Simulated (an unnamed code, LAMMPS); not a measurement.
# How settings change the result for amorphous SiO1.7 (154 atoms), part 2 of 3

One fixed geometry of amorphous SiO1.7 (154 atoms) is solved on a ladder of settings. A setting counts as converged where the r.m.s. difference of forces stays under 1 % of the r.m.s. force.

unnamed code; Kohn-Sham DFT, PBE, PAW (set soft_2), plane waves.

The cell: 57 Si and 97 O. The quench rate of 10 K/ps far exceeds what a furnace or splat quench reaches. The starting topology of bonds comes from the classical model. The Brillouin zone is sampled at Γ only, in a cell whose shortest periodic width is 13 Å.

So far. Step 4 (Functional r2SCAN (500 eV)): Forces differ from the reference by 168 meV/Å r.m.s., 13 % of their size; the pressure by -4.7 GPa. It took 2.3 min and 18 cycles; the reference's time can't be set against it, since the two runs asked for unlike analyses.

## Step 5: Support functions medium

The cell is solved in localised support functions. Besides, the program derives a nominal cutoff of 464 eV for this run, against the reference's 420.

This step: Kohn-Sham DFT, PBE, PAW (set soft_2), localised support functions (medium) (unnamed code).

Contents of input.yaml:

```yaml
crystal:
  lattice:
    - [13.3125, 0.0, 0.0]
    - [0.0, 13.3125, 0.0]
    - [0.0, 0.0, 13.3125]
  atoms:
    [... the 154 atom lines of step 3 ...]
kpoints:
  mp_grid: { grid: [1, 1, 1] }
hamiltonian:
  xc: pbe
scf:
  occupations: { method: fermi_dirac, width: 0.05 }
  eigensolver: { kind: { support_functions: { accuracy: medium } } }
  max_iter: 150
output:
  forces: true
  stress: true
  populations: true
  dos:
    method: { smearing: { sigma: 0.15 } }
    de: 0.1
    projected: { site_lists: { O: [O], Si: [Si] } }
  eigenvalues: true
```

Launch:

```console
$ dft run input.yaml --threads 4 --pin off --max-ram 8192MiB --backend cpu --events-out ev --progress --plain --runs-dir out
```

Numbers of over 12 decimals in the logs are rounded to 6 here.

What it wrote:

```text
Warning: scf.eigensolver.kind.support_functions: disabling space-group detection — the functions' gradient is summed over unrotated k-points, so no spatial operation reduces the k-mesh or symmetrises the density; time reversal is kept, so that k and −k are solved as one point where they differ and the mesh holds both, and exact exchange and, on two spinor components, a DFT+U term hold to it where the run has them: [...]
Warning: basis.ecutwfc = 464 eV, auto-derived: no grid that the accuracy of the support functions lays serves the files at the lower one that their records recommend; a deck with other species or settings can derive another value
settings of this run that can trade accuracy for cost: scf.eigensolver.kind.support_functions [...]
[...]
Crystal: 154 atoms, lattice volume = 2359.277 Å³
Basis set: ecut = 464 eV, 53643 PW (Γ), exchange–correlation on 240×240×240 points (8 copies of the dense FFT grid, shifted against one another)
Bands: 486, of which v1, the nominal top of the filled ones, is band 405 counted from 1 (404 counted from 0)
Symmetry: 1 space group operations
k-points: 1
[...]
SCF iter   1: F=—  HF=-91332.501163 eV  |F-HF|=—  |Δ(HF+E_count)|=         —  Δρ=1.03e-1  dr2=3.04e2  ethr=1.00e-1
[...]
SCF iter  13: F=—  HF=-91363.240361 eV  |F-HF|=—  |Δ(HF+E_count)|=   2.62e-3  Δρ=1.18e-5  dr2=4.04e-6  ethr=2.50e-9  κ⁻¹=3.3e-5(r=7)
SCF iter  14: F=-91363.242392 eV  HF=-91363.242392 eV  |F-HF|=2.32e-7  |Δ(HF+E_count)|=   2.03e-3  Δρ=5.87e-6  dr2=1.06e-6  ethr=4.99e-10
SCF 1 converged in 14 iterations: F = -91363.279108 eV  dr2 = 1.06e-6
[...]
output.dos: on the support functions the solved levels are converged up to 2.649 eV from the Fermi level, so that the curves end at 1.840 eV, below the run's highest bands: a larger scf.n_extra_bands or scf.max_iter (beside forces or a stress its default or more) can extend them
SCF converged after 14 iterations
Stability not checked: this state was not tested for a lower state beside it, because the mixer in use, unlike msr1, does not test its closes by its own steps (another_mixer; see scf.mixing.algorithm and scf.lower_state_search)
Free energy (F): -91363.279108 eV
[...]
Internal energy: -91363.067248 eV  (E = F + TS)
E sigma→0 (E₀):  -91363.173178 eV
Entropy (-TS):   -0.211860 eV (-1.376 meV/atom)
Fermi energy:    6.316493 eV
[...]
Σ components = -91363.279108   (vs F -91363.279108, Δ=0.00e0)
--- Forces (eV/Å), atoms counted from 1 ---
  atom   1  Si    -0.31712727     1.96733824    -0.13729058
  atom   2  Si    -0.43457518    -1.97837419     2.07790078
  atom   3  Si    -1.32625730    -0.11171836    -0.35065989
  atom   4  Si    -2.26877903    -4.12249771    -0.22120734
[...]
atom 154  O     -0.09965680    -0.10816796     0.36519596
  max |Σ_I F_I| component: 4.81e-3 eV/Å
--- Stress (GPa, compression-positive) ---
        2.424567      -2.316800       0.140941
       -2.316800       0.932793      -0.337947
        0.140939      -0.337947       1.877690
  P = ⅓ Tr σ = 1.7450 GPa (17.450 kbar)
--- Band table (eV) ---
[...]
--- Löwdin populations: 154 sites ---
  site symbol       q [e]
     0     Si      2.2906
     1     Si      2.3308
     2     Si      2.5979
[...]
153      O      6.7830
  spilling = 0.014477 (of n_electrons = 810.000000)
[...]
```

Wall time 5 min (4 threads of Intel Xeon Platinum 8259CL at 2.50GHz (Skylake/Cascade Lake), shared host); peak memory 7.5 GiB; 20 min of CPU time.

The program notes that the band table was not solved further than the SCF left it, no search for missed states was made and it switched symmetry off.

Keys that differ from the reference: support_functions.accuracy = "medium" and scf.max_iter = 150.

Forces differ from the reference by 0.64 meV/Å r.m.s., 0.05 % of their size, well within a tolerance of 1 %; the energy by -4.6 meV/atom. It took 5 min and 14 cycles; the reference's time can't be set against it, since the two runs asked for unlike analyses.

## Step 6: Functional RPBE

This functional strengthens the gradient correction of exchange, which tends to weaken binding against PBE.

This step: Kohn-Sham DFT, RPBE, PAW (set soft_2), plane waves (unnamed code).

input.yaml, the sections that differ from step 5:

```yaml
hamiltonian:
  xc: rpbe
scf:
  occupations: { method: fermi_dirac, width: 0.05 }
output:
  forces: true
  stress: true
  populations: true
  dos:
    method: { smearing: { sigma: 0.08 } }
    de: 0.1
    projected: { site_lists: { O: [O], Si: [Si] } }
  eigenvalues: true
# crystal, kpoints: as in step 5
```

What it wrote:

```text
[...]
Crystal: 154 atoms, lattice volume = 2359.277 Å³
Basis set: ecut = 420 eV, 46297 PW (Γ), exchange–correlation on 180×180×180 points (8 copies of the dense FFT grid, shifted against one another)
Bands: 559, of which v1, the nominal top of the filled ones, is band 405 counted from 1 (404 counted from 0)
Symmetry: 1 space group operations
[...]
k-points: 1
[...]
SCF iter   1: F=—  HF=-91709.472459 eV  |F-HF|=—  |Δ(HF+E_count)|=         —  Δρ=1.08e-2  dr2=9.64e0  ethr=1.77e-3  ⟨swp⟩=6.0  Hψ=2693  notcnv=0  defer=77
[...]
SCF iter  17: F=—  HF=-91708.127906 eV  |F-HF|=—  |Δ(HF+E_count)|=   4.91e-8  Δρ=1.82e-6  dr2=1.79e-7  ethr=5.43e-11  ⟨swp⟩=2.0  Hψ=454  notcnv=0  defer=125
SCF iter  18: F=-91708.127906 eV  HF=-91708.127906 eV  |F-HF|=2.10e-8  |Δ(HF+E_count)|=   1.09e-8  Δρ=7.92e-7  dr2=3.74e-8  ethr=1.23e-11  ⟨swp⟩=15.0  Hψ=3222  notcnv=0
SCF 1 converged in 18 iterations: F = -91708.127906 eV  dr2 = 3.74e-8
[...]
SCF converged after 18 iterations
Free energy (F): -91708.127906 eV
[...]
Internal energy: -91707.914860 eV  (E = F + TS)
E sigma→0 (E₀):  -91708.021383 eV
Entropy (-TS):   -0.213045 eV (-1.383 meV/atom)
Fermi energy:    6.521280 eV
[...]
Σ components = -91708.127906   (vs F -91708.127906, Δ=0.00e0)
--- Forces (eV/Å), atoms counted from 1 ---
  atom   1  Si    -0.34668902     1.90922826    -0.18260046
  atom   2  Si    -0.45715025    -1.97976530     2.03258127
  atom   3  Si    -1.33992760    -0.12858407    -0.37514844
  atom   4  Si    -2.22427565    -4.06027233    -0.21601421
[...]
atom 154  O     -0.21360212    -0.09071026     0.36036093
  max |Σ_I F_I| component: 2.96e-5 eV/Å
--- Stress (GPa, compression-positive) ---
        5.077951      -2.297935       0.130242
       -2.297935       3.485818      -0.358043
        0.130240      -0.358042       4.393395
  P = ⅓ Tr σ = 4.3191 GPa (43.191 kbar)
--- Band table (eV) ---
[...]
--- Löwdin populations: 154 sites ---
  site symbol       q [e]
     0     Si      2.2713
     1     Si      2.3118
     2     Si      2.5887
[...]
153      O      6.7928
  spilling = 0.014425 (of n_electrons = 810.000000)
```

Run time: 55 s. Hardware: 4 threads; peak memory 3.6 GiB.

Forces differ from the reference by 68 meV/Å r.m.s., 5.3 % of their size; the pressure by +2.6 GPa.

## Step 7: Cutoff 250 eV

The basis is cut, and this run measures the price in accuracy. It goes from 420 to 250 eV.

This step: Kohn-Sham DFT, PBE, PAW (set soft_2), plane waves (unnamed code).

Changes to input.yaml since step 6:

```diff
@@ -10,3 +10,3 @@
 hamiltonian:
-  xc: rpbe
+  xc: pbe
 scf:
@@ -22 +22,3 @@
   eigenvalues: true
+basis:
+  ecutwfc: "250 eV"
```

What it wrote:

```text
Warning: basis.ecutwfc = 250 eV is below the records' recommended 420 eV, and the density's cutoff is lower with it unless basis.ecutrho_ratio is high enough to keep the records' density cutoff: compare with a run at a higher cutoff
[...]
Crystal: 154 atoms, lattice volume = 2359.277 Å³
Basis set: ecut = 250 eV, 21247 PW (Γ), exchange–correlation on 144×144×144 points (8 copies of the dense FFT grid, shifted against one another)
Bands: 559, of which v1, the nominal top of the filled ones, is band 405 counted from 1 (404 counted from 0)
Symmetry: 1 space group operations
[...]
k-points: 1
[...]
SCF iter   1: F=—  HF=-91189.016487 eV  |F-HF|=—  |Δ(HF+E_count)|=         —  Δρ=4.88e-2  dr2=2.68e1  ethr=1.77e-3  ⟨swp⟩=5.0  Hψ=2307  notcnv=0  defer=125
[...]
SCF iter  16: F=-91183.578248 eV  HF=-91183.578248 eV  |F-HF|=3.57e-8  |Δ(HF+E_count)|=   7.63e-9  Δρ=1.16e-6  dr2=5.68e-8  ethr=1.23e-11  ⟨swp⟩=15.0  Hψ=3111  notcnv=0
SCF 1 converged in 16 iterations: F = -91183.578248 eV  dr2 = 5.68e-8
[...]
SCF converged after 16 iterations
Free energy (F): -91183.578248 eV
[...]
Internal energy: -91183.377286 eV  (E = F + TS)
E sigma→0 (E₀):  -91183.477767 eV
Entropy (-TS):   -0.200962 eV (-1.305 meV/atom)
Fermi energy:    6.256471 eV
[...]
--- Forces (eV/Å), atoms counted from 1 ---
  atom   1  Si    -0.43162357     1.80022332    -0.21013100
  atom   2  Si    -0.43929423    -1.97065953     2.13544767
  atom   3  Si    -1.34800688    -0.14755356    -0.37755977
  atom   4  Si    -2.29976754    -4.06830850    -0.17320812
  atom   5  Si     0.55277121    -0.29690020    -0.36223024
  atom   6  Si     0.68237791    -0.41358355     6.37576079
  atom   7  Si     1.72173812     1.12067342     3.64840384
  atom   8  Si    -0.09155229    -1.69402573     0.09635659
  atom   9  Si    -3.93152088     2.14785801     1.86721297
  atom  10  Si    -0.02932790     0.79252071     0.51941757
  atom  11  Si     0.55472093    -2.49536079     1.38770826
  atom  12  Si    -1.10727943     1.78421633    -3.37141070
  atom  13  Si     0.91439260     0.00998297    -0.34362927
  atom  14  Si     2.99228932    -0.30736377    -5.54721995
[...]
atom 153  O     -0.05850632     0.32073487    -0.25329758
  atom 154  O     -0.36036456    -0.07426356     0.40981282
  max |Σ_I F_I| component: 8.42e-4 eV/Å
--- Stress (GPa, compression-positive) ---
        4.295488      -2.327515       0.122696
       -2.327516       2.592306      -0.333429
        0.122695      -0.333428       3.488939
  P = ⅓ Tr σ = 3.4589 GPa (34.589 kbar)
--- Band table (eV) ---
[...]
--- Löwdin populations: 154 sites ---
  site symbol       q [e]
     0     Si      2.2585
     1     Si      2.3008
     2     Si      2.5703
[...]
153      O      6.8126
  spilling = 0.013038 (of n_electrons = 810.000000)
```

The job ended after 31 s (4 threads; peak memory 2.1 GiB).

The program notes that the cutoff lies under the one recommended for these potentials.

Forces differ from the reference by 103 meV/Å r.m.s., 8.1 % of their size, far over a tolerance of 1 %; the energy by +1162 meV/atom and the pressure by +1.7 GPa. The setting is coarser than the default on purpose.

## Step 8: Cutoff 500 eV

A higher cutoff tests whether the basis of the reference is converged. It goes from 420 to 500 eV.

Changes to input.yaml since step 7:

```diff
@@ -16,3 +16,3 @@
   stress: true
-  populations: true
+  populations: intrinsic
   dos:
@@ -23,2 +23,2 @@
 basis:
-  ecutwfc: "250 eV"
+  ecutwfc: "500 eV"
```

What it wrote:

```text
[...]
Crystal: 154 atoms, lattice volume = 2359.277 Å³
Basis set: ecut = 500 eV, 60005 PW (Γ), exchange–correlation on 200×200×200 points (8 copies of the dense FFT grid, shifted against one another)
Bands: 559, of which v1, the nominal top of the filled ones, is band 405 counted from 1 (404 counted from 0)
Symmetry: 1 space group operations
[...]
k-points: 1
[...]
SCF iter   1: F=—  HF=-91364.327128 eV  |F-HF|=—  |Δ(HF+E_count)|=         —  Δρ=1.04e-2  dr2=8.89e0  ethr=1.77e-3  ⟨swp⟩=6.0  Hψ=2698  notcnv=0  defer=79
[...]
SCF iter  16: F=—  HF=-91363.028510 eV  |F-HF|=—  |Δ(HF+E_count)|=   3.38e-8  Δρ=2.04e-6  dr2=2.01e-7  ethr=8.85e-11  ⟨swp⟩=2.0  Hψ=449  notcnv=0  defer=125
SCF iter  17: F=-91363.028510 eV  HF=-91363.028510 eV  |F-HF|=4.73e-8  |Δ(HF+E_count)|=   6.48e-9  Δρ=1.19e-6  dr2=7.93e-8  ethr=1.23e-11  ⟨swp⟩=15.0  Hψ=3257  notcnv=0
SCF 1 converged in 17 iterations: F = -91363.028510 eV  dr2 = 7.93e-8
[...]
SCF converged after 17 iterations
Free energy (F): -91363.028510 eV
[...]
Internal energy: -91362.816380 eV  (E = F + TS)
E sigma→0 (E₀):  -91362.922445 eV
Entropy (-TS):   -0.212130 eV (-1.377 meV/atom)
Fermi energy:    6.316724 eV
[...]
Σ components = -91363.028510   (vs F -91363.028510, Δ=0.00e0)
--- Forces (eV/Å), atoms counted from 1 ---
  atom   1  Si    -0.31747164     1.96602171    -0.13875400
  atom   2  Si    -0.43449555    -1.97770361     2.07782979
  atom   3  Si    -1.32637166    -0.11186766    -0.34979259
  atom   4  Si    -2.26857019    -4.12205123    -0.22110986
[...]
atom 154  O     -0.10041236    -0.10829570     0.36524822
  max |Σ_I F_I| component: 8.63e-5 eV/Å
--- Stress (GPa, compression-positive) ---
        2.435580      -2.315761       0.140612
       -2.315762       0.943110      -0.338094
        0.140611      -0.338093       1.887602
  P = ⅓ Tr σ = 1.7554 GPa (17.554 kbar)
--- Band table (eV) ---
[...]
--- intrinsic populations: 154 sites ---
  site symbol       q [e]
     0     Si      2.3143
     1     Si      2.3563
     2     Si      2.6377
[...]
153      O      6.8850
  spilling = 0.000000 (of n_electrons = 810.000000)
```

It took 69 s on 4 threads; peak memory 4.5 GiB; 4.4 min of CPU time.

Forces differ from the reference by 0.68 meV/Å r.m.s., 0.053 % of their size, well within a tolerance of 1 %; the energy by -3.0 meV/atom.

## Step 9: Functional LDA

LDA has no gradient correction and tends to overbind.

This step: Kohn-Sham DFT, LDA, PAW (set soft_2), plane waves (unnamed code).

input.yaml, the sections that differ from step 8:

```yaml
hamiltonian:
  xc: lda
output:
  forces: true
  stress: true
  populations: true
  dos:
    method: { smearing: { sigma: 0.15 } }
    de: 0.1
    projected: { site_lists: { O: [O], Si: [Si] } }
  eigenvalues: true
# crystal, kpoints, scf: as in step 8
# basis: removed
```

What it wrote:

```text
[...]
Crystal: 154 atoms, lattice volume = 2359.277 Å³
Basis set: ecut = 420 eV, 46297 PW (Γ)
Bands: 559, of which v1, the nominal top of the filled ones, is band 405 counted from 1 (404 counted from 0)
Symmetry: 1 space group operations
[...]
k-points: 1
[...]
SCF iter   1: F=—  HF=-88642.504982 eV  |F-HF|=—  |Δ(HF+E_count)|=         —  Δρ=1.62e-2  dr2=1.19e1  ethr=1.77e-3  ⟨swp⟩=6.0  Hψ=2697  notcnv=0  defer=78
[...]
SCF iter  17: F=—  HF=-88640.229185 eV  |F-HF|=—  |Δ(HF+E_count)|=   2.10e-8  Δρ=1.32e-6  dr2=1.03e-7  ethr=3.73e-11  ⟨swp⟩=2.0  Hψ=449  notcnv=0  defer=125
SCF iter  18: F=-88640.229185 eV  HF=-88640.229185 eV  |F-HF|=2.06e-8  |Δ(HF+E_count)|=   7.95e-9  Δρ=6.69e-7  dr2=2.70e-8  ethr=1.23e-11  ⟨swp⟩=15.0  Hψ=3024  notcnv=0
SCF 1 converged in 18 iterations: F = -88640.229185 eV  dr2 = 2.70e-8
[...]
SCF converged after 18 iterations
Free energy (F): -88640.229185 eV
[...]
Internal energy: -88640.011375 eV  (E = F + TS)
E sigma→0 (E₀):  -88640.120280 eV
Entropy (-TS):   -0.217810 eV (-1.414 meV/atom)
Fermi energy:    5.933385 eV
[...]
Σ components = -88640.229185   (vs F -88640.229185, Δ=0.00e0)
--- Forces (eV/Å), atoms counted from 1 ---
  atom   1  Si    -0.20701054     2.13793102    -0.02408082
  atom   2  Si    -0.39147484    -1.96467287     2.13154808
  atom   3  Si    -1.29047832    -0.09825054    -0.35048358
  atom   4  Si    -2.32721498    -4.24412546    -0.22917916
[...]
atom 154  O      0.20940141    -0.13138205     0.36044822
  max |Σ_I F_I| component: 2.61e-4 eV/Å
--- Stress (GPa, compression-positive) ---
       -3.588684      -2.389069       0.152450
       -2.389069      -4.826839      -0.289038
        0.152450      -0.289038      -3.816237
  P = ⅓ Tr σ = -4.0773 GPa (-40.773 kbar)
--- Band table (eV) ---
[...]
--- Löwdin populations: 154 sites ---
  site symbol       q [e]
     0     Si      2.3324
     1     Si      2.3722
     2     Si      2.6188
[...]
153      O      6.7594
  spilling = 0.014694 (of n_electrons = 810.000000)
```

Wall time 53 s (4 threads); peak memory 3.4 GiB; 3.3 min of CPU time.

Forces differ from the reference by 159 meV/Å r.m.s., 12 % of their size; the pressure by -5.8 GPa.

## Step 10: Cost against change

Differences are against the plane-wave reference (Kohn-Sham DFT, PBE, PAW (set soft_2), plane waves), whose r.m.s. force component is 1.28 eV/Å. Energies are set beside the reference only for runs with its functional, potentials and electron count. The program adds a Pulay correction for the finite basis to its stress, so pressure follows the cutoff otherwise than in a code without one. Times are for 4 threads of Intel Xeon Platinum 8259CL at 2.50GHz (Skylake/Cascade Lake), shared host. The reference's time includes grids, which some other runs skip.

| run | Δ force, r.m.s. (meV/Å) | share of r.m.s. force (%) | Δ energy (meV/atom) | Δ pressure (GPa) | cycles | time | host memory (GiB) |
| --- | --- | --- | --- | --- | --- | --- | --- |
| reference | - | - | - | - | 17 | 56 s | 3.6 |
| functional r2SCAN (500 eV) | 168 | 13.1 | - | -4.74 | 18 | 2.3 min | 6.8 |
| support functions medium | 0.641 | 0.05 | -4.61 | 0.002 | 14 | 5 min | 7.5 |
| functional RPBE | 67.7 | 5.28 | - | 2.58 | 18 | 55 s | 3.6 |
| cutoff 250 eV | 103 | 8.05 | 1162 | 1.72 | 16 | 31 s | 2.1 |
| cutoff 500 eV | 0.681 | 0.0531 | -2.99 | 0.0125 | 17 | 69 s | 4.5 |
| functional LDA | 159 | 12.4 | - | -5.82 | 18 | 53 s | 3.4 |

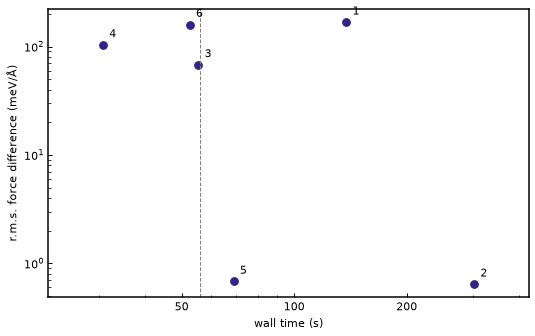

Force difference from the reference against wall time; the dashed line marks the reference's time. Points: 1 functional r2SCAN (500 eV); 2 support functions medium; 3 functional RPBE; 4 cutoff 250 eV; 5 cutoff 500 eV; 6 functional LDA.

(Continued in part 3 of 3.)

[Logs are printed without paths, hosts, clocks, repeated set-up lines and the standing remarks that a program may print on its own settings, such as how far it seeks lower states.]

[Hosts, paths, dates, database ids (printed as entryN), source tags and the programs' standing remarks are cut or masked in the printed files.]
